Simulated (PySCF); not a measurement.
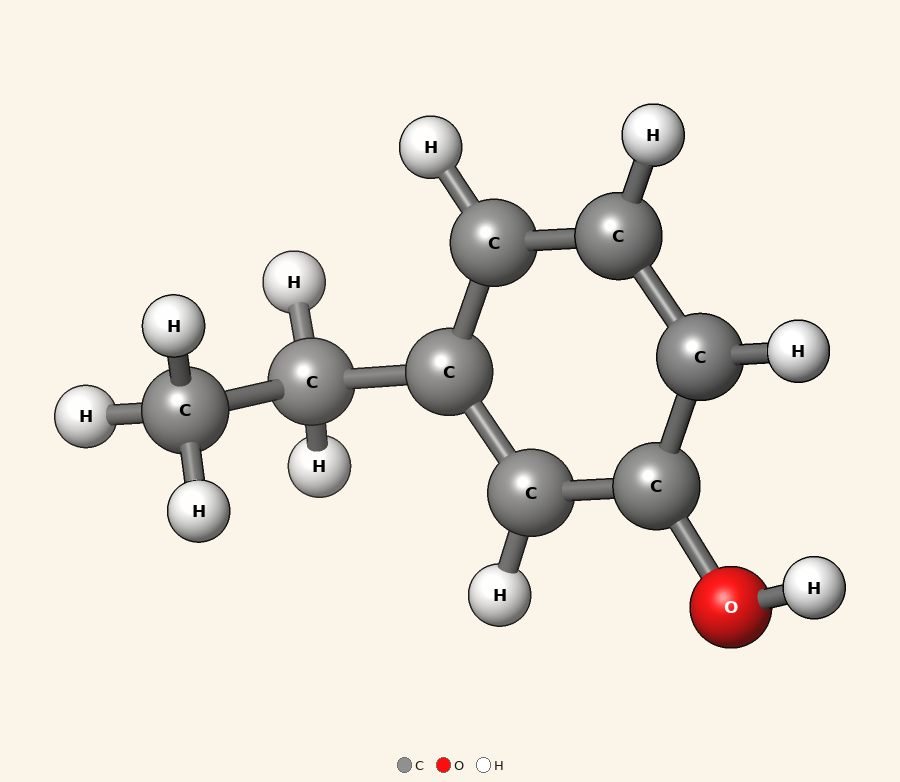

The picture shows a molecular structure as a ball-and-stick model.

**Which formula does it have?**

C₈H₁₀O, 19 atoms: 8 carbon, 10 hydrogen and 1 oxygen.

**Name functional groups in it.**

Among them: phenol.

More results for the same structure follow; atom numbers are the same in all pictures, views and colours differ. The computed structure is the end point of a PBE0-D3(BJ)/def2-SVP optimisation. No frequency run is at hand to confirm it as a minimum.

### Symmetry

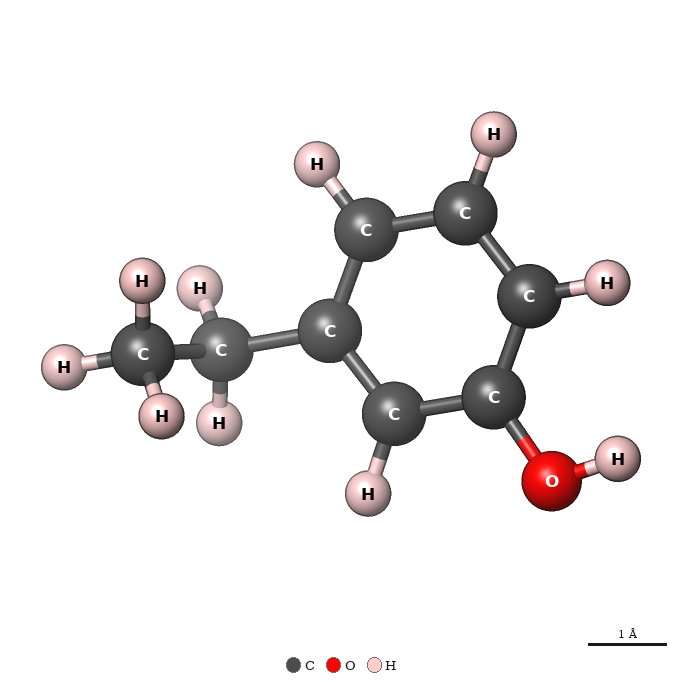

Atoms fade into the background with distance from the viewer. No frequency run is at hand to confirm it as a minimum. Masses are those of the most abundant isotopes; constants are for the rigid equilibrium geometry.

**What kind of rotor is it, and what are its rotational constants in MHz?**

An asymmetric top (C1): A = 2978, B = 1151, C = 891 MHz. Ray's parameter κ is −0.75, nearer the prolate limit.

### Dipole moment

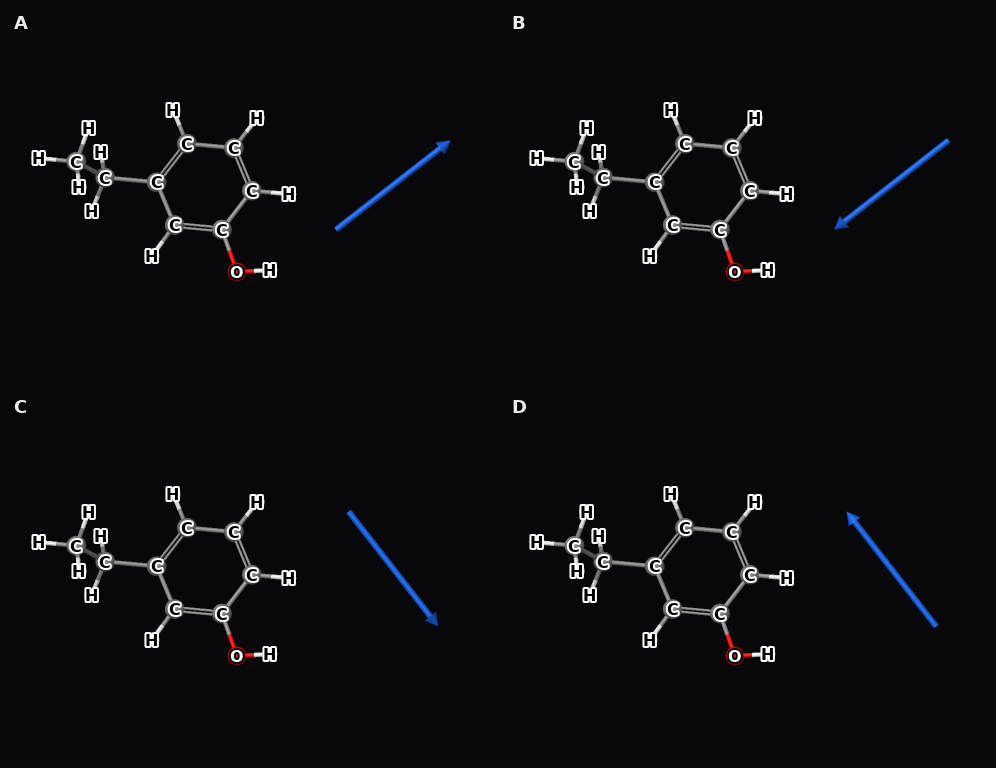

The same molecule four times, each with an arrow. No frequency run is at hand to confirm it as a minimum. Level of theory: CAM-B3LYP/def2-SVPD, gas phase (PySCF 2.14.0).

**Which arrow points along the dipole moment, from the negative to the positive end?**

A. The dipole moment is 1.02 D.

### Ring current

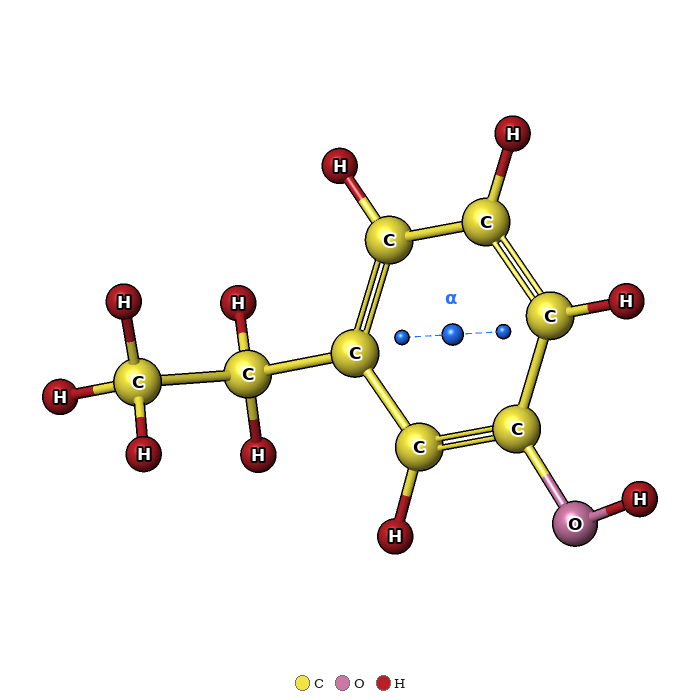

The small points mark where nucleus-independent chemical shifts (NICS) were computed: at the centre of each lettered ring and 1 Å above and below it. No frequency run is at hand to confirm it as a minimum. Properties computed with GIAO PBE0/pcSseg-1 NMR shielding, non-relativistic, IEF-PCM tetrahydrofuran (PySCF 2.14.0).

Give NICS(0), NICS(1) and the out-of-plane component NICS(1)zz for each ring (means of the two sides).

| ring | members | NICS(0) | NICS(1) | NICS(1)zz |
| --- | --- | --- | --- | --- |
| α | C6 | −9.3 | −10.8 | −25.9 |

Values in ppm.

**What do the values say about the ring currents?**

Ring α: diatropic, as in an aromatic ring. NICS is one index among several.

### Polarisability

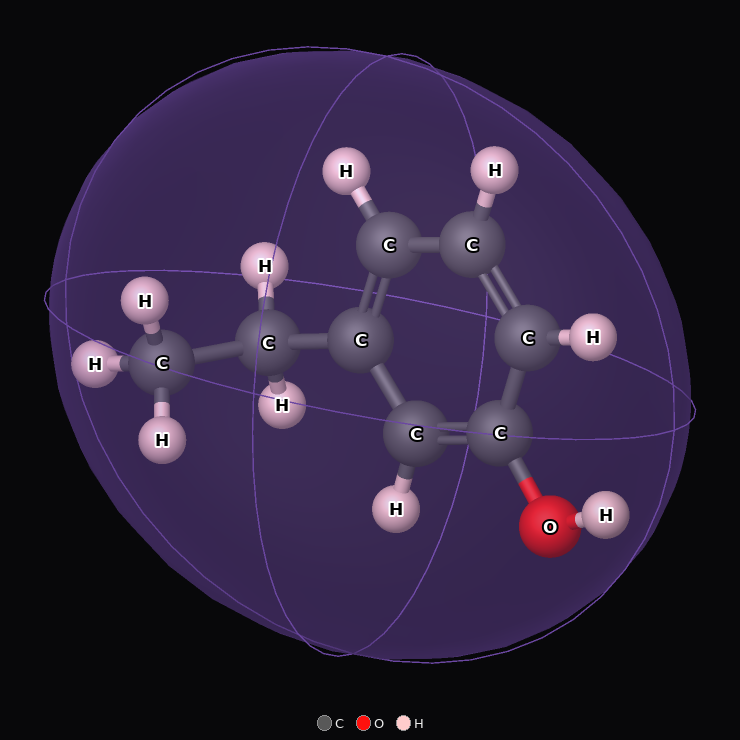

The ellipsoid shows the static dipole polarisability: its half-axes are proportional to the principal values. No frequency run is at hand to confirm it as a minimum. Level of theory: CAM-B3LYP/def2-SVPD (PySCF 2.14.0).

**Give the principal values, the mean and the anisotropy.**

Principal values 66.6, 103.4, 124.5 bohr³; mean 98.2 bohr³ (14.55 Å³); anisotropy 50.7 bohr³, so the longest axis is 1.87 times the shortest.

### Charges

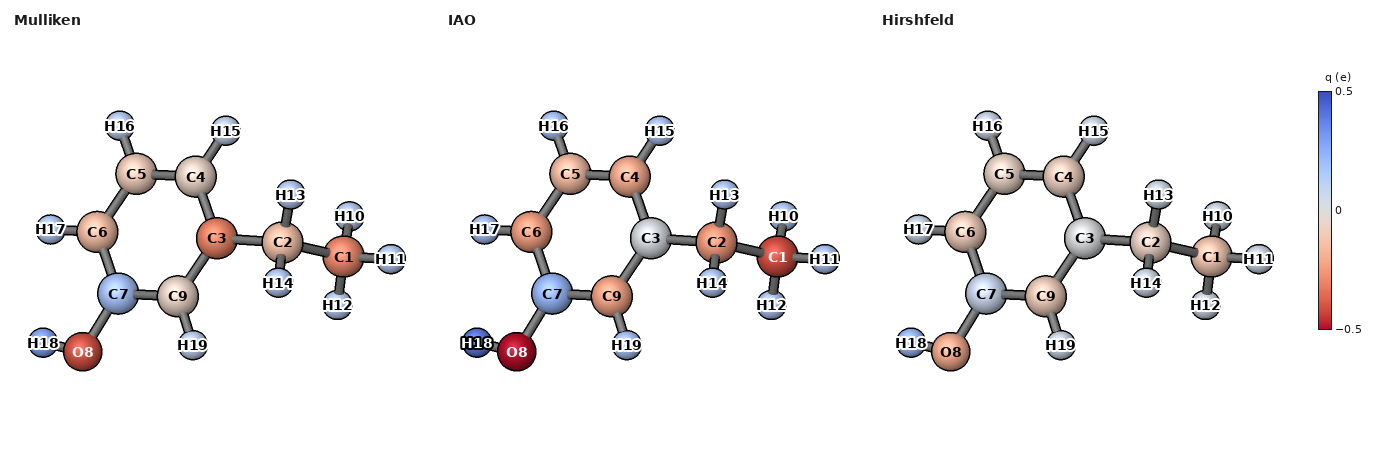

Atomic charges of one calculation by 3 schemes, on one colour scale. No frequency run is at hand to confirm it as a minimum. Level of theory: PBE0/pcSseg-1 in acetone (IEF-PCM) (PySCF 2.14.0).

**Which scheme gives the most polar picture (largest mean size of the charges)?**

The IAO charges are the largest in size here, and the Hirshfeld charges the smallest.

**On which atom do the schemes disagree most?**

On C3 (from −0.30 to 0.02 e).

List the charges (e), one line for each set of equivalent atoms.

```json
{"atom": "C1", "Mulliken": "−0.29", "IAO": "−0.41", "Hirshfeld": "−0.11"}
{"atom": "C2", "Mulliken": "−0.13", "IAO": "−0.25", "Hirshfeld": "−0.06"}
{"atom": "C3", "Mulliken": "−0.30", "IAO": "0.02", "Hirshfeld": "0.01"}
{"atom": "C4", "Mulliken": "−0.06", "IAO": "−0.20", "Hirshfeld": "−0.08"}
{"atom": "C5", "Mulliken": "−0.09", "IAO": "−0.15", "Hirshfeld": "−0.06"}
{"atom": "C6", "Mulliken": "−0.14", "IAO": "−0.23", "Hirshfeld": "−0.09"}
{"atom": "C7", "Mulliken": "0.17", "IAO": "0.21", "Hirshfeld": "0.06"}
{"atom": "O8", "Mulliken": "−0.40", "IAO": "−0.49", "Hirshfeld": "−0.20"}
{"atom": "C9", "Mulliken": "−0.06", "IAO": "−0.22", "Hirshfeld": "−0.09"}
{"atom": "H10", "Mulliken": "0.12", "IAO": "0.14", "Hirshfeld": "0.04"}
{"atom": "H11", "Mulliken": "0.13", "IAO": "0.14", "Hirshfeld": "0.04"}
{"atom": "H12", "Mulliken": "0.12", "IAO": "0.14", "Hirshfeld": "0.04"}
{"atom": "H13", "Mulliken": "0.13", "IAO": "0.14", "Hirshfeld": "0.04"}
{"atom": "H14", "Mulliken": "0.13", "IAO": "0.14", "Hirshfeld": "0.04"}
{"atom": "H15", "Mulliken": "0.08", "IAO": "0.15", "Hirshfeld": "0.05"}
{"atom": "H16", "Mulliken": "0.11", "IAO": "0.16", "Hirshfeld": "0.06"}
{"atom": "H17", "Mulliken": "0.12", "IAO": "0.16", "Hirshfeld": "0.06"}
{"atom": "H18", "Mulliken": "0.27", "IAO": "0.39", "Hirshfeld": "0.20"}
{"atom": "H19", "Mulliken": "0.09", "IAO": "0.16", "Hirshfeld": "0.05"}
```

Mulliken values depend strongly on the basis set and can even reverse the polarity of a bond.

Wall-clock times with 19 atoms in the input: PBE0/pcSseg-1 NMR shielding (2 runs), 46 to 60 s each; PBE0-D3(BJ)/def2-SVP geometry optimisation, 95 s; TDDFT CAM-B3LYP/def2-SVPD, 1.7 min. They ran on one thread (processor not recorded). Each time covers all that its run computed.
